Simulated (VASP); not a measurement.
# GW-BSE spectrum of LiF (Griceite)

What does the electron-hole attraction do to the spectrum of LiF (Griceite)? The cell is of the rock-salt type, one of the forms listed for this formula. The start is a cell from a database of measured crystal structures.

Method: PBE; plane waves and PAW (F_GW, Li_GW), in the first sound run; inputs show where later runs differ, in VASP 6.6.1.

## (1) The starting structure

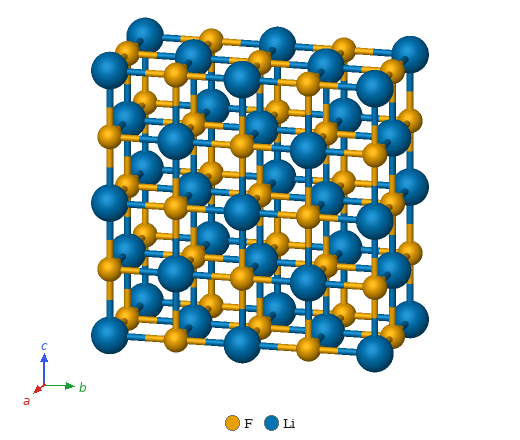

The cell as given, slightly off an axis (fluorine orange, lithium blue). 1×2×2 cells are drawn. This picture shows the conventional cell, with its axes. Some periodic images of atoms are drawn too.

Structure file:

```cif
data_structure
_symmetry_space_group_name_H-M 'P 1'
_symmetry_Int_Tables_number 1
_cell_length_a 2.8482
_cell_length_b 2.8482
_cell_length_c 2.8482
_cell_angle_alpha 60.000
_cell_angle_beta 60.000
_cell_angle_gamma 60.000
_cell_volume 16.34
loop_
_atom_site_label
_atom_site_type_symbol
_atom_site_fract_x
_atom_site_fract_y
_atom_site_fract_z
_atom_site_occupancy
F1 F 0.50000 0.50000 0.50000 1
Li2 Li 0.00000 0.00000 0.00000 1
```

## (2) Ground state

The orbitals come from a self-consistent PBE run with a tight EDIFF and a narrow smearing. KPOINTS_OPT adds the bands along a path, which shows whether the mesh holds the band edges.

The input, INCAR:

```
SYSTEM = LiF
PREC = Accurate
ENCUT = 520
EDIFF = 1E-08
NELM = 100
ISMEAR = 0
SIGMA = 0.01
LREAL = .FALSE.
ALGO = Normal
GGA = PE
NBANDS = 10
LORBIT = 11
LWAVE = .TRUE.
LCHARG = .FALSE.
KPAR = 8
```

The input, POSCAR:

```
LiF
1.0
    0.0000000000      2.0140000000      2.0140000000
    2.0140000000      0.0000000000      2.0140000000
    2.0140000000      2.0140000000      0.0000000000
F Li
1 1
Direct
    0.5000000000      0.5000000000      0.5000000000
    0.0000000000      0.0000000000      0.0000000000
```

The input, KPOINTS:

```
Automatic mesh
0
Gamma
8 8 8
0 0 0
```

The input, KPOINTS_OPT:

```
Line mode
12
Line-mode
Reciprocal
  0.00000000   0.00000000   0.00000000 GAMMA
  0.50000000   0.00000000   0.50000000 X

  0.50000000   0.00000000   0.50000000 X
  0.50000000   0.25000000   0.75000000 W

  0.50000000   0.25000000   0.75000000 W
  0.37500000   0.37500000   0.75000000 K

  0.37500000   0.37500000   0.75000000 K
  0.00000000   0.00000000   0.00000000 GAMMA

  0.00000000   0.00000000   0.00000000 GAMMA
  0.50000000   0.50000000   0.50000000 L

  0.50000000   0.50000000   0.50000000 L
  0.62500000   0.25000000   0.62500000 U

  0.62500000   0.25000000   0.62500000 U
  0.50000000   0.25000000   0.75000000 W

  0.50000000   0.25000000   0.75000000 W
  0.50000000   0.50000000   0.50000000 L

  0.50000000   0.50000000   0.50000000 L
  0.37500000   0.37500000   0.75000000 K

  0.62500000   0.25000000   0.62500000 U
  0.50000000   0.00000000   0.50000000 X
```

Potentials, in the order of the species: F_GW and Li_GW (PBE family, release 64).

Started as:

```sh
$ mpirun -np 8 vasp_std
```

Output:

```text
[banner, memory and clock lines left out]
running    8 mpi-ranks, on    1 nodes
 distrk:  each k-point on    1 cores,    8 groups
 distr:  one band on    1 cores,    1 groups

 POSCAR found type information on POSCAR F Li
 POSCAR found :  2 types and       2 ions
|                                                                             |
|           W    W    AA    RRRRR   N    N  II  N    N   GGGG   !!!           |
|           W    W   A  A   R    R  NN   N  II  NN   N  G    G  !!!           |
|           W    W  A    A  R    R  N N  N  II  N N  N  G       !!!           |
|           W WW W  AAAAAA  RRRRR   N  N N  II  N  N N  G  GGG   !            |
|           WW  WW  A    A  R   R   N   NN  II  N   NN  G    G                |
|           W    W  A    A  R    R  N    N  II  N    N   GGGG   !!!           |
|                                                                             |
|     For optimal performance we recommend to set                             |
|       NCORE = 2 up to number-of-cores-per-socket                            |
|     NCORE specifies how many cores store one orbital (NPAR=cpu/NCORE).      |
|     This setting can greatly improve the performance of VASP for DFT.       |
|     The default, NCORE=1 might be grossly inefficient on modern             |
|     multi-core architectures or massively parallel machines. Do your        |
|     Unfortunately you need to use the default for GW and RPA                |
|     calculations (for HF NCORE is supported but not extensively tested      |
|     yet).                                                                   |
|                                                                             |

 LDA part: xc-table for (Slater+PW92), standard interpolation
 POSCAR, INCAR and KPOINTS ok, starting setup
 FFT: planning ... GRIDC
 FFT: planning ... GRID_SOFT
 FFT: planning ... GRID
 WAVECAR not read
 entering main loop
       N       E                     dE             d eps       ncg     rms          rms(c)
DAV:   1     0.222929169479E+02    0.22293E+02   -0.54699E+03   612   0.758E+02
DAV:   2    -0.943162300843E+01   -0.31725E+02   -0.31124E+02   684   0.160E+02
DAV:   3    -0.100894414285E+02   -0.65782E+00   -0.65745E+00   656   0.218E+01
DAV:   4    -0.100912432398E+02   -0.18018E-02   -0.18018E-02   650   0.128E+00
DAV:   5    -0.100912505734E+02   -0.73335E-05   -0.73335E-05   674   0.751E-02    0.436E+00
DAV:   6    -0.960556217777E+01    0.48569E+00   -0.27028E+00   646   0.113E+01    0.147E+00
DAV:   7    -0.960890467709E+01   -0.33425E-02   -0.10635E-02   632   0.114E+00    0.890E-01
DAV:   8    -0.961457684519E+01   -0.56722E-02   -0.12245E-02   632   0.130E+00    0.899E-02
DAV:   9    -0.961473034257E+01   -0.15350E-03   -0.79720E-04   680   0.217E-01    0.457E-02
DAV:  10    -0.961472790938E+01    0.24332E-05   -0.22137E-04   650   0.107E-01    0.204E-03
DAV:  11    -0.961472880891E+01   -0.89953E-06   -0.18599E-06   680   0.141E-02    0.110E-03
DAV:  12    -0.961472883025E+01   -0.21343E-07   -0.64687E-08   660   0.291E-03    0.385E-04
DAV:  13    -0.961472885948E+01   -0.29230E-07   -0.19483E-08   612   0.110E-03    0.198E-04
DAV:  14    -0.961472888801E+01   -0.28530E-07   -0.15728E-09   394   0.368E-04    0.226E-05
DAV:  15    -0.961472888838E+01   -0.37255E-09   -0.50960E-11   390   0.687E-05
   1 F= -.96147289E+01 E0= -.96147289E+01  d E =-.300550E-78
 Start KPOINTS_OPT (optional k-point list driver)
k-point batch [1-29\120]
       N       E                     dE             ncg
DAV:   1    -0.121969631367E+04   -0.11675E+05      660
DAV:   2    -0.208066524362E+04   -0.86097E+03      640
DAV:   3    -0.210092778096E+04   -0.20263E+02      662
DAV:   4    -0.210098799856E+04   -0.60218E-01      670
DAV:   5    -0.210098821162E+04   -0.21306E-03      672
DAV:   6    -0.210098821278E+04   -0.11519E-05      676
DAV:   7    -0.210098821278E+04   -0.66175E-08      630
[...]
k-point batch [117-120\120]
       N       E                     dE             ncg
DAV:   1     0.942303031917E+04   -0.18889E+04       96
DAV:   2     0.933685113321E+04   -0.86179E+02       88
DAV:   3     0.933522821240E+04   -0.16229E+01       94
DAV:   4     0.933522396026E+04   -0.42521E-02       88
DAV:   5     0.933522394197E+04   -0.18291E-04       88
DAV:   6     0.933522394187E+04   -0.93101E-07       88
DAV:   7     0.933522394187E+04   -0.65120E-09       80
 writing wavefunctions
```

It took 2.4 s on 8 MPI ranks of Intel Xeon 6975P-C (Granite Rapids), shared host; peak memory 1.1 GiB; 12 s of CPU time.

Lines that name or quote the potential files are left out of all logs, and their timing lines are given in words.

OUTCAR, selected parts (step 2):

```text
ion  position               nearest neighbor table
   1  0.500  0.500  0.500-   2 2.01   2 2.01   2 2.01   2 2.01   2 2.01   2 2.01
   2  0.000  0.000  0.000-   1 2.01   1 2.01   1 2.01   1 2.01   1 2.01   1 2.01

  LATTYP: Found a face centered cubic cell.
 ALAT       =     4.0280000000

 Subroutine GETGRP returns: Found 48 space group operations
 (whereof 48 operations were pure point group operations)

The static configuration has the point symmetry O_h .

 Found     29 irreducible k-points:

   k-points           NKPTS =     29   k-points in BZ     NKDIM =     29   number of bands    NBANDS=     10

   dimension x,y,z NGX =    24 NGY =   24 NGZ =   24
   dimension x,y,z NGXF=    48 NGYF=   48 NGZF=   48

   ENCUT  =  520.0 eV  38.22 Ry    6.18 a.u.   5.30  5.30  5.30*2*pi/ulx,y,z

   NELECT =       8.0000    total number of electrons

 k-points in reciprocal lattice and weights: Automatic mesh
   0.00000000  0.00000000  0.00000000       0.002
   0.12500000  0.00000000  0.00000000       0.016
   0.25000000  0.00000000  0.00000000       0.016
   0.37500000  0.00000000  0.00000000       0.016
   0.50000000  0.00000000  0.00000000       0.008
   0.12500000  0.12500000  0.00000000       0.012
   0.25000000  0.12500000  0.00000000       0.047
   0.37500000  0.12500000  0.00000000       0.047
   0.50000000  0.12500000  0.00000000       0.047
[...]
-0.37500000  0.50000000  0.12500000       0.023
  -0.25000000  0.50000000  0.25000000       0.012

 average (electrostatic) potential at core
       1-114.5833       2  -3.4724

 E-fermi :  -3.0733

 k-point     1 :       0.0000    0.0000    0.0000
  band No.  band energies     occupation
      1     -23.2274      2.00000
      2      -3.2039      2.00000
      3      -3.2039      2.00000
      4      -3.2039      2.00000
      5       5.8447      0.00000
      6      20.7341      0.00000
      7      20.7341      0.00000
      8      20.7341      0.00000
      9      21.1179      0.00000
    ...

 k-point     2 :       0.1250    0.0000    0.0000
  band No.  band energies     occupation
      1     -23.1597      2.00000
      2      -3.6419      2.00000
      3      -3.2392      2.00000
      4      -3.2392      2.00000
      5       6.2863      0.00000
      6      17.3825      0.00000
      7      19.1097      0.00000
      8      19.1097      0.00000
      9      22.4361      0.00000
    ...

 k-point     3 :       0.2500    0.0000    0.0000
  band No.  band energies     occupation
      1     -22.9941      2.00000
      2      -4.5857      2.00000
      3      -3.3247      2.00000
      4      -3.3247      2.00000
      5       7.1149      0.00000
      6      14.7327      0.00000
      7      17.3309      0.00000
      8      17.3309      0.00000
      9      23.8356      0.00000
    ...

  Total       -0.0766341     -0.0766341     -0.0766341      0.0000000     -0.0000000      0.0000000
  in kB       -7.5149160     -7.5149160     -7.5149160      0.0000000     -0.0000000      0.0000000
  external PRESSURE =      -7.5149160 kB  Pullay stress =       0.0000000 kB

  energy-cutoff  :      520.00
  volume of cell :       16.34
      direct lattice vectors                 reciprocal lattice vectors
     0.000000000  2.014000000  2.014000000    -0.248262165  0.248262165  0.248262165
     2.014000000  0.000000000  2.014000000     0.248262165 -0.248262165  0.248262165
     2.014000000  2.014000000  0.000000000     0.248262165  0.248262165 -0.248262165

 POSITION                                       TOTAL-FORCE (eV/Angst)
 -----------------------------------------------------------------------------------
      2.01400      2.01400      2.01400        -0.000000     -0.000000      0.000000
      0.00000      0.00000      0.00000         0.000000      0.000000      0.000000
 -----------------------------------------------------------------------------------
    total drift:                               -0.000000     -0.000000      0.000000

  FREE ENERGIE OF THE ION-ELECTRON SYSTEM (eV)
  ---------------------------------------------------
  free  energy   TOTEN  =        -9.6147288884 eV

  energy  without entropy=       -9.6147288884  energy(sigma->0) =       -9.61472889

 total charge
# of ion       s       p       d       tot
------------------------------------------
    1        1.681   4.196   0.000   5.877
    2        0.117   0.250   0.096   0.463
--------------------------------------------------
tot          1.798   4.447   0.096   6.340

[... 3 further parts left out ...]
```

This step gave:

* free energy (TOTEN): -9.615 eV
* Fermi energy: -3.073 eV
* pressure: -0.7515 GPa
* least gap on mesh and path: 9.046 eV
* least direct gap on mesh and path: 9.049 eV

The highest empty bands on the path are converged less tightly, to about 0.1 eV. The electronic bands at the labelled points (eV, zero at the valence-band top; v1 is the highest filled band, c1 the lowest empty one):

```
    point     v3     v2     v1     c1     c2
        Γ   0.00   0.00   0.00   9.05  23.93
        X  -3.02  -1.01  -1.01  14.81  16.46
        W  -2.09  -2.09  -0.81  15.05  15.05
        K  -2.51  -1.57  -0.74  14.47  14.90
        Γ   0.00   0.00   0.00   9.05  23.93
        L  -2.54  -0.24  -0.24  10.76  16.71
        U  -2.51  -1.57  -0.74  14.47  14.90
        W  -2.09  -2.09  -0.81  15.05  15.05
        L  -2.54  -0.24  -0.24  10.76  16.71
        K  -2.51  -1.57  -0.74  14.47  14.90
jump to U  -2.51  -1.57  -0.74  14.47  14.90
        X  -3.02  -1.01  -1.01  14.81  16.46
```

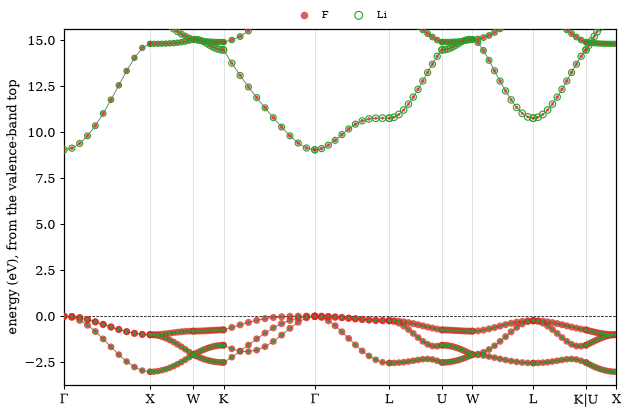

Electronic bands along the path; dots are coloured as in the legend, and their area grows with the weight.

The cell has a gap of 9.05 eV on mesh and path.

## (3) Empty bands

The next step needs empty bands that the ground-state run didn't converge, so the Hamiltonian is diagonalised exactly for NBANDS bands, in a single step. LOPTICS writes the k-derivatives of the orbitals (WAVEDER), which give the long-wavelength limit of the screening.

The input, INCAR:

```
SYSTEM = LiF
PREC = Accurate
ENCUT = 520
ISMEAR = 0
SIGMA = 0.01
LREAL = .FALSE.
GGA = PE
NBANDS = 40
ALGO = Exact
NELM = 1
LWAVE = .TRUE.
LCHARG = .FALSE.
LOPTICS = .TRUE.
NEDOS = 1000
CSHIFT = 0.1
```

POSCAR is that of step 2.

KPOINTS is that of step 2.

Started as:

```sh
$ mpirun -np 8 vasp_std
```

Output:

```text
[banner, memory and clock lines left out]
running    8 mpi-ranks, on    1 nodes
 distrk:  each k-point on    8 cores,    1 groups
 distr:  one band on    1 cores,    8 groups

 POSCAR found type information on POSCAR F Li
 POSCAR found :  2 types and       2 ions
 [... a notice as in an earlier step ...]

 LDA part: xc-table for (Slater+PW92), standard interpolation
 found WAVECAR, reading the header
  number of bands has changed, file:    10 present:    40
  trying to continue reading WAVECAR, but it might fail
 POSCAR, INCAR and KPOINTS ok, starting setup
 FFT: planning ... GRIDC
 FFT: planning ... GRID_SOFT
 FFT: planning ... GRID
 reading WAVECAR
 random initialization beyond band           10
 the WAVECAR file was read successfully
 initial charge from wavefunction
 entering main loop
       N       E                     dE             d eps       ncg     rms          rms(c)
DIA:   1    -0.961472888794E+01   -0.96147E+01    0.00000E+00     0   0.000E+00
   1 F= -.96147289E+01 E0= -.96147289E+01  d E =-.154590E-56
 writing wavefunctions
 optical routines
 imaginary and real dielectric function
 recalculating local potential from charge density
 direction            1
 direction            2
 direction            3
```

It took 2.6 s on 8 MPI ranks; peak memory 0.94 GiB; 13 s of CPU time.

OUTCAR, selected parts (step 3):

```text
The static configuration has the point symmetry O_h .

 Found     29 irreducible k-points:

   k-points           NKPTS =     29   k-points in BZ     NKDIM =     29   number of bands    NBANDS=     40

   NELECT =       8.0000    total number of electrons

 E-fermi :  -3.0941

 k-point     2 :       0.1250    0.0000    0.0000
  band No.  band energies     occupation
      1     -23.1597      2.00000
      2      -3.6419      2.00000
      3      -3.2392      2.00000
      4      -3.2392      2.00000
      5       6.2863      0.00000
      6      17.3825      0.00000
      7      19.1097      0.00000
      8      19.1097      0.00000
      9      22.4346      0.00000
    ...

  Total       -0.0766452     -0.0766452     -0.0766452      0.0000000      0.0000000     -0.0000000
  in kB       -7.5160097     -7.5160097     -7.5160097      0.0000000      0.0000000     -0.0000000
  external PRESSURE =      -7.5160097 kB  Pullay stress =       0.0000000 kB

 POSITION                                       TOTAL-FORCE (eV/Angst)
 -----------------------------------------------------------------------------------
      2.01400      2.01400      2.01400         0.000000      0.000000      0.000000
      0.00000      0.00000      0.00000        -0.000000     -0.000000     -0.000000
 -----------------------------------------------------------------------------------
    total drift:                               -0.000000     -0.000000      0.000000

  FREE ENERGIE OF THE ION-ELECTRON SYSTEM (eV)
  ---------------------------------------------------
  free  energy   TOTEN  =        -9.6147288879 eV

  energy  without entropy=       -9.6147288879  energy(sigma->0) =       -9.61472889

 plasma frequency squared (from intraband transitions) (eV^2)
  --------------------------------------------------------------------------------------
       0.000      -0.000       0.000
      -0.000       0.000       0.000
       0.000       0.000       0.000

[... 12 parts as in an earlier step ...]

[... 1 further part left out ...]
```

WAVECAR now holds 40 bands for 8 electrons. Its independent-particle dielectric tensor has xx, yy, zz = 2.0, 2.0, 2.0 on this mesh, which isn't tested for convergence in mesh or bands and lacks local fields.

[end of part 1 of 3]

[Lines on the potential files, build, host, timing and source positions are cut from VASP's logs without a mark.]

[Logs are printed without paths, hosts, clocks, repeated set-up lines and the standing remarks that a program may print on its own settings, such as how far it seeks lower states.]

[Hosts, paths, dates, database ids (printed as entryN), source tags and the programs' standing remarks are cut or masked in the printed files.]

[Pressures printed for these runs are not shown converged in the cutoff: they can be off by several GPa and have the wrong sign.]

[In band tables of VASP the shares of atoms and orbitals are scaled to a sum of 1 inside the atoms' spheres.]
